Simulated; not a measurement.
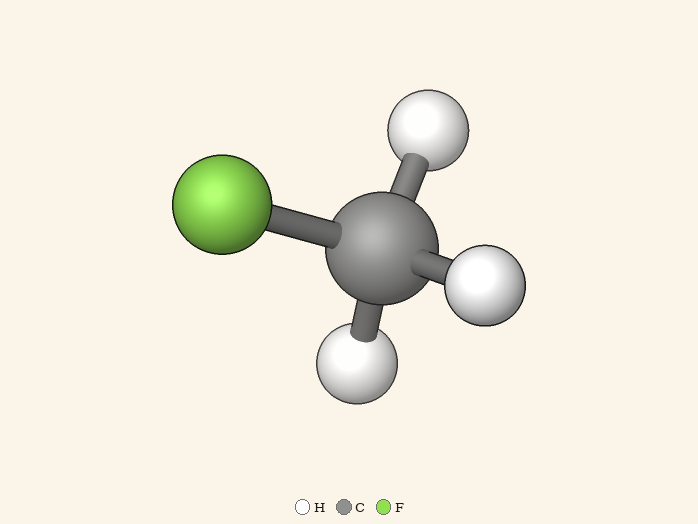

A ball-and-stick model of a molecule.

The geometry was computed by an optimisation with PBE0-D4/def2-TZVP.

Count the atoms of each element.

Answer. CH₃F, 5 atoms: 1 carbon, 3 hydrogen and 1 fluorine.

Count the bonded pairs by element.

Answer. 3 C–H, 1 C–F. Sticks follow a distance rule.

How many sets of symmetry-equivalent atoms are there?

Answer. 3: 3 H, 1 C, 1 F.

Give the symmetry (Schoenflies symbol).

Answer. C3v.

The parts below concern this one geometry. Atoms keep their numbers from picture to picture.

Geometry

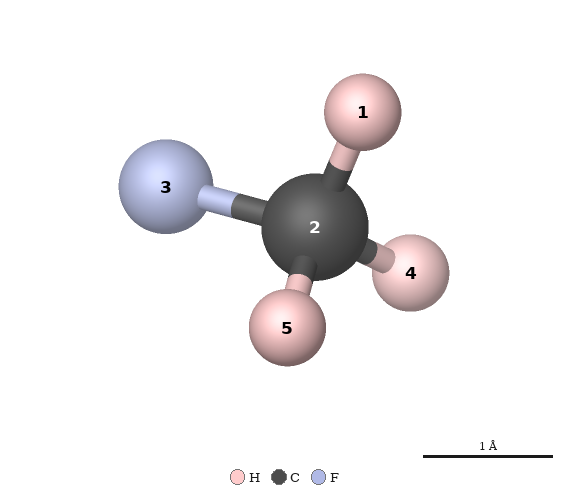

Atoms carry their numbers in the input.

Give these bond angles: H1–C2–F3, H1–C2–H4.

```json
{"angle": "H1–C2–F3", "degrees": "109.1"}
{"angle": "H1–C2–H4", "degrees": "109.9"}
```

Vibrations

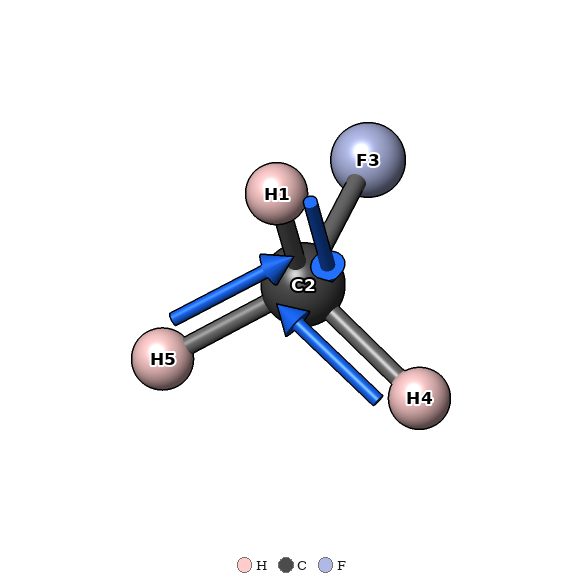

The arrows show one normal mode. Harmonic vibrations computed with RKS PBE0-D4/def2-TZVP at a stationary point of the same level.

What kind of motion is it?

Answer. Mostly in-phase stretching of 3 C–H bonds.

At what wavenumber does it lie?

Answer. 3043 cm⁻¹; it is mode 7 of 9 counted from the lowest.

Charges

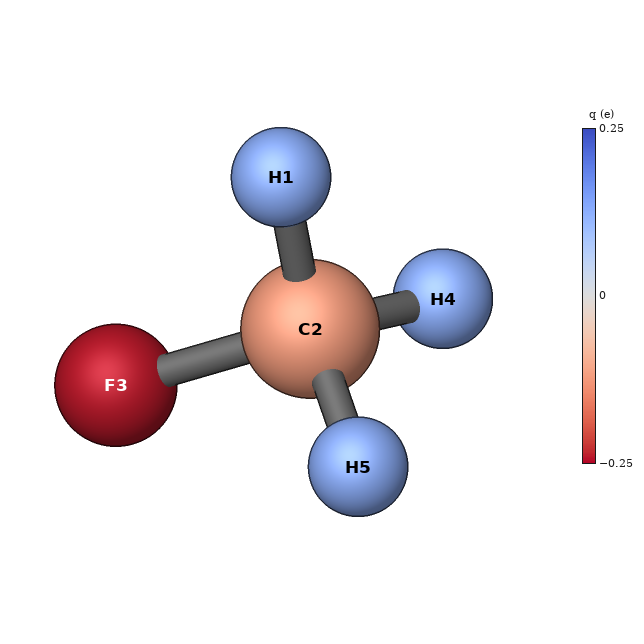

Atoms are coloured by their Mulliken charges. Method: RKS PBE0-D4/def2-TZVP.

Give the Mulliken charges atom by atom.

| atom | value (e) |
| --- | --- |
| H1 | 0.12 |
| C2 | −0.12 |
| F3 | −0.24 |
| H4 | 0.12 |
| H5 | 0.12 |

Thermal motion

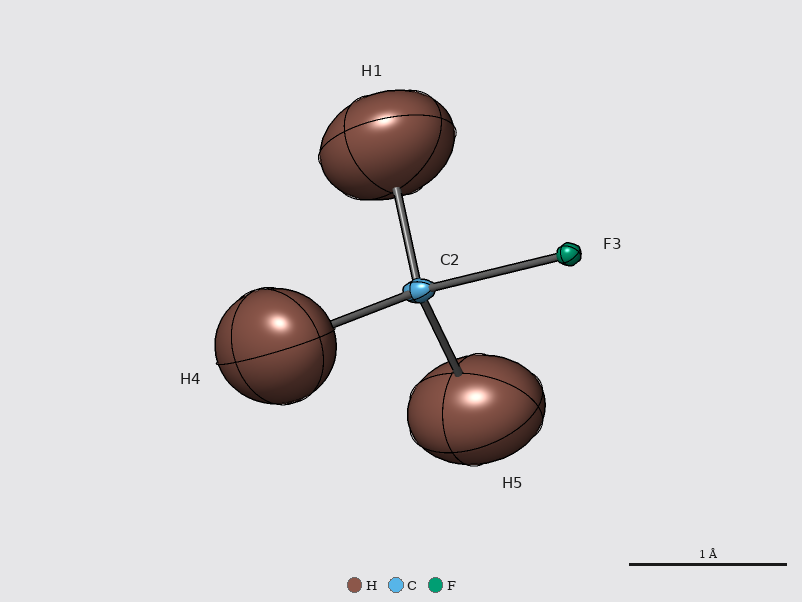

Displacement ellipsoids at the 50 % level, enlarged 3 times, from the internal vibrations of the free molecule (harmonic, no overall translation or rotation; no half-axis is drawn under 0.075 Å). Vibrations computed with RKS PBE0-D4/def2-TZVP. Temperature: 100 K.

List U_eq and the three principal root-mean-square amplitudes for each kind of atom.

```json
{"atom": "H1, H4, H5", "U_eq (Å²)": "0.0077", "rms amplitudes (Å)": "0.072, 0.082, 0.106"}
{"atom": "C2", "U_eq (Å²)": "0.00045", "rms amplitudes (Å)": "0.017, 0.017, 0.028"}
{"atom": "F3", "U_eq (Å²)": "0.00014", "rms amplitudes (Å)": "0.006, 0.006, 0.019"}
```

Mulliken values depend strongly on the basis set and can even reverse the polarity of a bond.

Wall time of the runs with 5 atoms in the input: PBE0-D4/def2-TZVP relaxation, 1.1 s; PBE0-D4/def2-TZVP vibrational analysis, 2.7 s. They ran on 8 threads of Arm Neoverse V2. Launch command: `dft run in.yaml --threads 8 --pin off --events-out ev --progress --plain --max-ram 19148MiB`. The times give a sense of scale, and aren't a controlled comparison. The hosts were shared with other jobs. The program was a development build.
